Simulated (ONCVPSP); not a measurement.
# Magnesium: generating and testing an ONCV potential

Task: generate the file, and judge it by its errors in other configurations, its logarithmic derivatives, its ghosts and its cutoff.

Program: ONCVPSP 4.0.1.1 (patched build). Reference atom: LDA (Perdew-Wang 92), scalar-relativistic, spherical and spin-unpolarised. All values are calculated.

## (1) The atom and the settings

The settings as typed:

```
element                 : magnesium (Mg, Z = 12)
type                    : optimised norm-conserving Vanderbilt (ONCV)
frozen core             : [He]
valence charge          : 10
reference configuration : 2s2 2p6 3s2
partial waves           : 2s+3s: rc 1.20 bohr, ncon 4, nbas 7, qcut 9.4 1/bohr, 2 projectors; 2p: rc 1.20 bohr, ncon 3, nbas 7, qcut 16.2 1/bohr, local; d scattering state at 0.3 Ha: rc 1.25 bohr, ncon 4, nbas 9, qcut 8.6 1/bohr, 2 projectors, debl 1.5 Ha
local potential         : the p channel
core correction         : not asked for
```

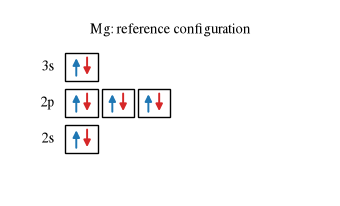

The outer shells as boxes. The arrows follow Hund's rule for the drawing; the calculation itself is spin-unpolarised.

The nodes and maxima of the atom's own shells, from an earlier all-electron run, set the scale for the radii.

All-electron outer shells of the reference configuration (LDA (PZ), scalar-relativistic, ld1.x):

```json
{"shell": "1s", "level (eV)": "-1253.43", "outermost node (bohr)": "–", "outermost maximum (bohr)": "0.09"}
{"shell": "2s", "level (eV)": "-79.28", "outermost node (bohr)": "0.18", "outermost maximum (bohr)": "0.55"}
{"shell": "2p", "level (eV)": "-46.72", "outermost node (bohr)": "–", "outermost maximum (bohr)": "0.48"}
{"shell": "3s", "level (eV)": "-4.79", "outermost node (bohr)": "0.90", "outermost maximum (bohr)": "2.53"}
{"shell": "3p", "level (eV)": "-1.38", "outermost node (bohr)": "0.96", "outermost maximum (bohr)": "3.50"}
```

## (2) Generating the potential

Contents of Mg.dat:

```
# ATOM AND REFERENCE CONFIGURATION
# atsym  z   nc   nv     iexc    psfile
  Mg 12.00    1    3  -001012      upf
#
#   n    l    f
    1    0    2.00
    2    0    2.00
    2    1    6.00
    3    0    2.00
#
# PSEUDOPOTENTIAL AND OPTIMIZATION
# lmax
    2
#
#   l,   rc,      ep,       ncon, nbas, qcut
    0    1.20    0.00    4    7    9.40
    1    1.20    0.00    3    7   16.20
    2    1.25    0.30    4    9    8.60
#
# LOCAL POTENTIAL
# lloc, lpopt,  rc(5),   dvloc0
    1    5    1.20    0.00
#
# VANDERBILT-KLEINMAN-BYLANDER PROJECTORs
# l, nproj, debl
    0    2    1.90
    1    0    1.40
    2    2    1.50
#
# MODEL CORE CHARGE
# icmod, fcfact, rcfact
    0    0.00    0.00
#
# LOG DERIVATIVE ANALYSIS
# epsh1, epsh2, depsh
   -4.00    5.00    0.02
#
# OUTPUT GRID
# rlmax, drl
    6.00    0.01
#
# TEST CONFIGURATIONS
# ncnf
    4
# nvcnf
#   n    l    f
    3
    2    0    2.00
    2    1    6.00
    3    0    1.00
#
    3
    2    0    2.00
    2    1    6.00
    3    0    0.00
#
    3
    2    0    2.00
    2    1    6.00
    3    0    1.50
#
    4
    2    0    2.00
    2    1    6.00
    3    0    0.00
    3    1    2.00
#
```

Command:

```
$ oncvpsp.x < Mg.dat > Mg.out
```

What the program wrote to Mg.out (without the consistency checks and plot data):

```text
ONCVPSP  (Optimized Norm-Conservinng Vanderbilt PSeudopotential)
scalar-relativistic version 4.0.1.1, modified

#   n    l    f        energy (Ha)
    1    0    2.00    -4.6062488E+01
    2    0    2.00    -2.9141095E+00
    2    1    6.00    -1.7171481E+00
    3    0    2.00    -1.7573143E-01

Reference configufation results
  iterations    25
  all-electron total energy (Ha)   -1.99456229D+02

Begin loop to  construct optimized pseudo wave functions
and semi-local pseudopoentials for all angular momenta

Calculating optimized projector #   1

 for l=   0

    Fraction of norm inside rc  0.929350
    Optimizing pswf for qcut=   9.40 a_B^-1,  ecut=  44.14 Ha
    Residual kinetic energy error=  3.29D-07 Ha

    Energy error per electron        Cutoff
         Ha          eV             Ha
         0.01000     0.27211       15.77
         0.00100     0.02721       21.21
         0.00010     0.00272       25.87
         0.00001     0.00027       29.46

Calculating optimized projector #   2

 for l=   0

    Fraction of norm inside rc  0.028961
    Optimizing pswf for qcut=   9.40 a_B^-1,  ecut=  44.14 Ha
    Residual kinetic energy error=  1.15D-06 Ha

    Energy error per electron        Cutoff
         Ha          eV             Ha
         0.01000     0.27211        9.50
         0.00100     0.02721       14.87
         0.00010     0.00272       19.51
         0.00001     0.00027       31.94

Calculating optimized projector #   1

 for l=   1

    Fraction of norm inside rc  0.906647
    Optimizing pswf for qcut=  16.22 a_B^-1,  ecut= 131.48 Ha
    Residual kinetic energy error=  1.63D-10 Ha

    Energy error per electron        Cutoff
         Ha          eV             Ha
         0.01000     0.27211       56.50
         0.00100     0.02721       70.48
         0.00010     0.00272       82.40
         0.00001     0.00027       92.40

   Wellstate for l =  2  n =  3
     eigenvalue =   0.3000
     asymptotic potential =   0.8000
     half-point radius =  5.4137

   Wellstate for l =  2  n =  4
     eigenvalue =   1.8000
     asymptotic potential =   2.3000
     half-point radius =  3.3086

Calculating optimized projector #   1

 for l=   2

    Fraction of norm inside rc  0.013248
    Optimizing pswf for qcut=   8.61 a_B^-1,  ecut=  37.07 Ha
    Residual kinetic energy error=  1.51D-06 Ha

    Energy error per electron        Cutoff
         Ha          eV             Ha
         0.01000     0.27211        3.87
         0.00100     0.02721       12.07
         0.00010     0.00272       22.24
         0.00001     0.00027       30.67

Calculating optimized projector #   2

 for l=   2

    Fraction of norm inside rc  0.117311
    Optimizing pswf for qcut=   8.61 a_B^-1,  ecut=  37.07 Ha
    Residual kinetic energy error=  4.26D-05 Ha

    Energy error per electron        Cutoff
         Ha          eV             Ha
         0.01000     0.27211       15.74
         0.00100     0.02721       26.03
         0.00010     0.00272       34.31
         0.00001     0.00027       52.24

Construct Vanderbilt / Kleinmman-Bylander projectors

B matrix Hermiticity error, ll=   0
   1   2    1.5370E-04

  Orthonormal projector coefficients  1.0574E+01 -3.8353E+00

B matrix Hermiticity error, ll=   2
   1   2    9.0476E-06

  Orthonormal projector coefficients  6.2220E+01 -1.5796E+00

Pseudoatom total energy  -62.289125

Diagnostic tests using Vanderbilt-Kleinman-Bylander pseudopotentials
  1 or more projectors used as specified by nproj input data

   l    rcore       rmatch      e in        delta e   norm test  slope test

   0   1.2037094   1.2402566  -2.9141095  -0.0000002   1.0001822   1.0001740
   0   1.2037094   1.2402566  -0.1757314   0.0000029   1.0000296   1.0000260

   1   1.2037094   1.2402566  -1.7171481  -0.0000034   0.9999950   1.0000059

   2   1.2551844   1.2932945   0.3000000   0.0000243   1.0000507   1.0000507
   2   1.2551844   1.2932945   1.8000000   0.0000436   1.0001004   1.0001004

 Testing for bound ghosts
   n   l    E NL Schr. Eq   E Basis Diag.   E Cutoff

   1   0       -2.914110       -2.914091    130.71
   2   0       -0.175729        0.070846    130.71

 Testing for highly-localized positive-energy ghosts
       l    <radius>/rc     E Basis Diag.   E Cutoff

       2        0.826078       72.919340    279.19  WARNING - GHOST(+)

       2        0.958882      112.758030    279.19  WARNING - GHOST(+)

Test configuration 0

   n   l     f        eae           eps        diff
   1   0  2.0000  -46.06248790
   2   0  2.0000   -2.91410945   -2.91410968   -2.22D-07
   2   1  6.0000   -1.71714805   -1.71715145   -3.40D-06
   3   0  2.0000   -0.17573143   -0.17572850    2.93D-06

    Total energies and differences
      AE_ref= -1.99456229D+02  AE_tst= -1.99456229D+02  dif=  0.00D+00
      PS_ref= -6.22891250D+01  PS_tst= -6.22891250D+01  dif= -7.11D-15
      PSP excitation error=  7.11D-15

Test configuration 1

   n   l     f        eae           eps        diff
   1   0  2.0000  -46.40244118
   2   0  2.0000   -3.24899108   -3.24957226   -5.81D-04
   2   1  6.0000   -2.05151212   -2.05189654   -3.84D-04
   3   0  1.0000   -0.42340313   -0.42341815   -1.50D-05

    Total energies and differences
      AE_ref= -1.99456229D+02  AE_tst= -1.99159742D+02  dif=  2.96D-01
      PS_ref= -6.22891250D+01  PS_tst= -6.19926285D+01  dif=  2.96D-01
      PSP excitation error= -9.48D-06

Test configuration 2

   n   l     f        eae           eps        diff
   1   0  2.0000  -46.81771190
   2   0  2.0000   -3.65502956   -3.65683552   -1.81D-03
   2   1  6.0000   -2.45626538   -2.45757303   -1.31D-03

    Total energies and differences
      AE_ref= -1.99456229D+02  AE_tst= -1.98606909D+02  dif=  8.49D-01
      PS_ref= -6.22891250D+01  PS_tst= -6.14397368D+01  dif=  8.49D-01
      PSP excitation error= -6.82D-05

Test configuration 3

   n   l     f        eae           eps        diff
   1   0  2.0000  -46.22178126
   2   0  2.0000   -3.07142590   -3.07164783   -2.22D-04
   2   1  6.0000   -1.87426267   -1.87440898   -1.46D-04
   3   0  1.5000   -0.29494756   -0.29494866   -1.10D-06

    Total energies and differences
      AE_ref= -1.99456229D+02  AE_tst= -1.99339028D+02  dif=  1.17D-01
      PS_ref= -6.22891250D+01  PS_tst= -6.21719219D+01  dif=  1.17D-01
      PSP excitation error= -2.12D-06

Test configuration 4

   n   l     f        eae           eps        diff
   1   0  2.0000  -46.20750093
   2   0  2.0000   -3.05715536   -3.06969276   -1.25D-02
   2   1  6.0000   -1.85887579   -1.87160864   -1.27D-02
   3   1  2.0000   -0.09910022   -0.09874340    3.57D-04

    Total energies and differences
      AE_ref= -1.99456229D+02  AE_tst= -1.99189191D+02  dif=  2.67D-01
      PS_ref= -6.22891250D+01  PS_tst= -6.20155502D+01  dif=  2.74D-01
      PSP excitation error= -6.54D-03
```

Wall time 3.2 s (1 thread of Neoverse-V1, shared host).

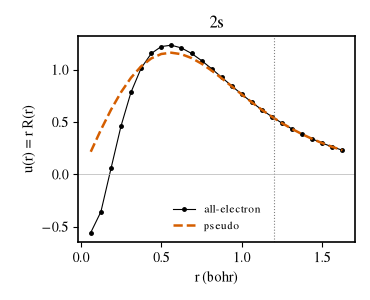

Bound waves of the atom and their pseudo partners (2s), with the matching radii dotted. The curves join 26 sampled radii.

## (3) Transferability, from the output's test configurations

Energies count from the reference configuration 2s2 2p6 3s2; the error is all-electron less pseudo.

| valence configuration | charge | ΔE all-electron (eV) | error AE − PS (meV) |
| --- | --- | --- | --- |
| 2s2 2p6 3s1 | +1 | 8.068 | -0.3 |
| 2s2 2p6 3s0 | +2 | 23.111 | -1.9 |
| 2s2 2p6 3s1.5 | +0.5 | 3.189 | -0.1 |
| 2s2 2p6 3s0 3p2 | 0 | 7.266 | -178 |

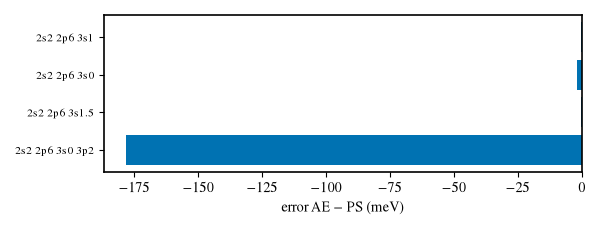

Error of the potential in each test configuration.

## (4) Scattering by logarithmic derivatives

Taken from the files of the generation run. The phase is arctan(r·R′/R) of the radial function R, unwrapped, with energies in Ha. A pole is an energy at which the radial function vanishes at the test radius. The pseudo phase is shifted by a multiple of π to meet the all-electron one at the reference energy. Levels narrower than the energy grid can be missing from the poles. The last column is the largest difference on the grid between −0.5 and +0.5 Ha.

| channel | radius (bohr) | reference (Ha) | poles AE | poles PS | window around the reference with phases within 0.05 rad (Ha) | largest difference near zero (rad) |
| --- | --- | --- | --- | --- | --- | --- |
| s | 1.22 | -0.18 | -2.25 | -2.25 | the whole range | 0.000 |
| p | 1.22 | -1.72 | -1.11 | -1.09 | below 0.2 | 0.056 |
| d | 1.27 | 0.30 | none | none | the whole range | 0.000 |

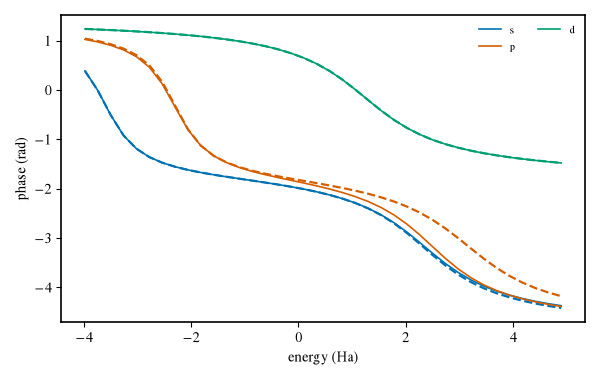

Phases by channel: all-electron solid, pseudo dashed.

## (5) Convergence and ghost test

Read off the output, the cutoffs (Ha) at which the residual kinetic energy of the hardest occupied pseudo-wave falls to 1 and 0.1 mHa per electron: 70 Ha and 82 Ha.

The program's own ghost test: no bound ghost flagged; GHOST(+) flagged for d at 1984.2 eV, d at 3068.3 eV.

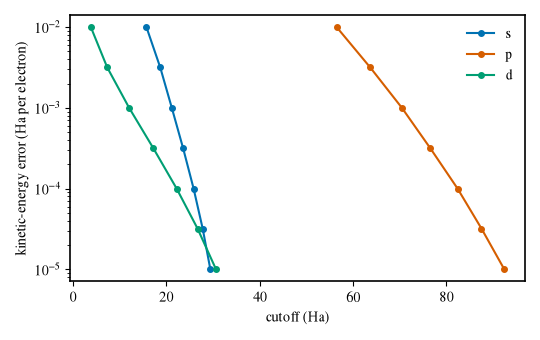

Convergence profile of the first projector's wave in each channel.

## (6) Results

| quantity | value |
| --- | --- |
| cutoffs for 1 and 0.1 mHa per electron, occupied waves | 70 Ha and 82 Ha |
| bound ghosts | none found |
| GHOST(+) flags | d at 1984 eV, d at 3068 eV |
| largest test error (AE − PS) | -178 meV, for 2s2 2p6 3s0 3p2 |
| largest phase difference near zero energy, channels read | 0.056 rad |

In words: The worst unpolarised test, 2s2 2p6 3s0 3p2, is off by 178 meV on 7.3 eV; by total energies transferability rates as poor. The potential is very hard: the looser tolerance needs 70 Ha. At the looser tolerance the 2p wave is the slowest; 2s needs 21 Ha. The program's ghost test flags no bound state. Of the channels read, p scatters worst near zero energy, by up to 0.06 rad (at the energies tabulated). The program also flags highly localised states, GHOST(+) (d). These are tests on the free atom; a crystal test is still owed.
